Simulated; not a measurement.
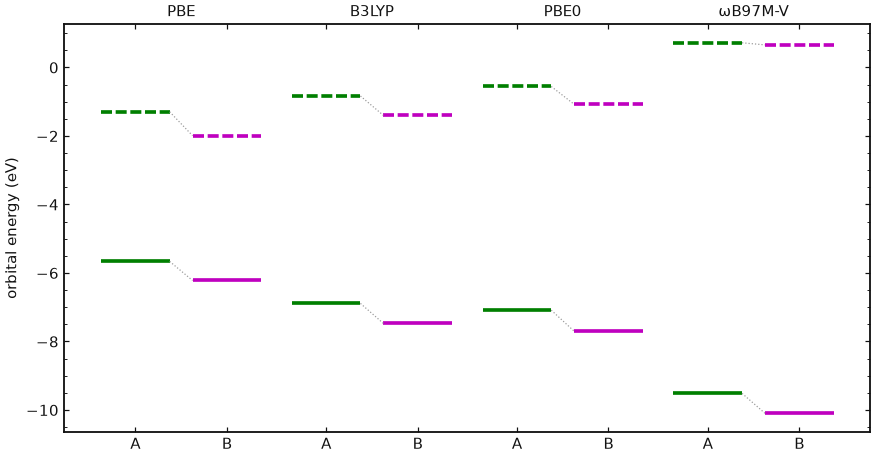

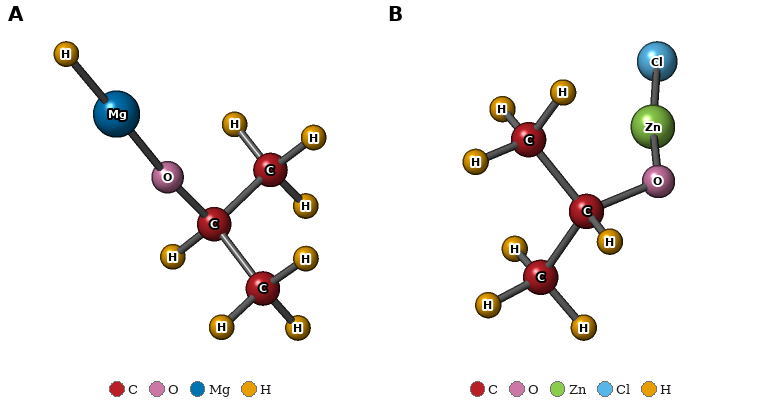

One change: A, C₃H₈MgO (SMILES CC(C)[O][MgH]), becomes B, C₃H₇ClOZn (SMILES CC(C)[O][Zn][Cl]). MgH on O is replaced by ZnCl (bound through Zn). HOMO (solid) and LUMO (dashed) computed in def2-TZVPP at PBE0-D4/def2-TZVP geometries, both minima by their frequencies, gas phase. Empty levels above zero depend strongly on the basis.

> What does the change do to HOMO and LUMO?

PBE: the HOMO falls by 0.56 eV, the LUMO falls by 0.70 eV, and the separation goes from 4.37 to 4.23 eV. B3LYP: the HOMO falls by 0.58 eV, the LUMO falls by 0.56 eV, and the separation goes from 6.05 to 6.07 eV. PBE0: the HOMO falls by 0.61 eV, the LUMO falls by 0.52 eV, and the separation goes from 6.53 to 6.63 eV. ωB97M-V: the HOMO falls by 0.58 eV, the LUMO falls by 0.06 eV, and the separation goes from 10.24 to 10.75 eV.

> Do the functionals agree on the effect?

They agree on the direction for both levels; the HOMO shift lies between −0.61 and −0.56 eV and the LUMO shift between −0.70 and −0.06 eV, while the separations themselves differ by up to 6.5 eV between functionals.

Note: one conformer of each flexible molecule.
